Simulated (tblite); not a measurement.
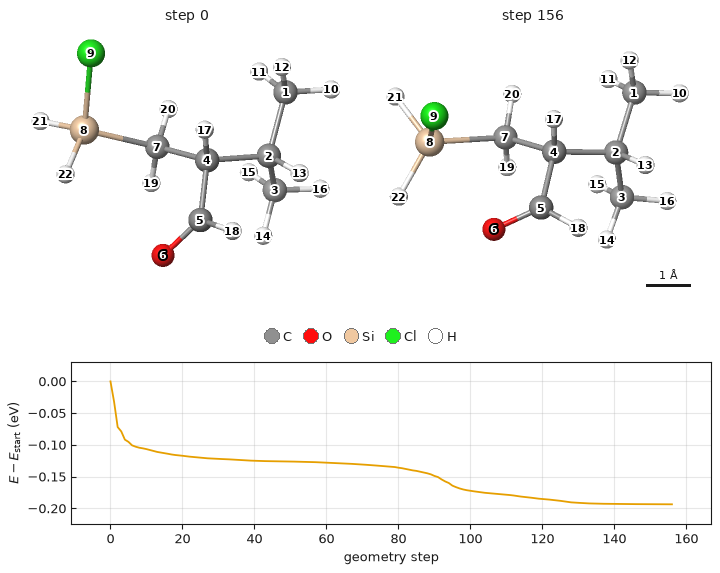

First and last geometry of a relaxation of C6H13ClOSi, with the history of the run. Style: ball-and-stick. Shown at a tilt.

Theory: GFN2-xTB geometry optimisation, gas phase (tblite). 

> What do the curves and the structures tell?

It converged. The energy falls by 0.193 eV in 156 geometry steps. Cl9 moves most after the best rigid fit: 1.71 Å. Largest moves by element: Cl 1.71 Å, H 1.26 Å, O 0.80 Å, C 0.32 Å, Si 0.28 Å. Some distances before and after: O6–Si8 3.459 → 2.674 Å, Si8–H22 1.481 → 1.452 Å, C7–Si8 1.886 → 1.913 Å, C5–O6 1.226 → 1.201 Å. Among the angles between lasting bonds that change: C7–Si8–H21 110.5° → 105.5°, C7–Si8–H22 112.5° → 117.4°, Cl9–Si8–H22 106.9° → 111.4°. Among other motions, groups turn about C7–Si8 by about 35°, C4–C5 by about 25°, C4–C7 by about 20°.

Cost: the GFN2-xTB geometry optimisation behind this (22 atoms in its input) needed 2.9 s (wall time) on one thread of Arm Neoverse N1, with a peak memory of 0.18 GiB. The host was shared with other jobs.
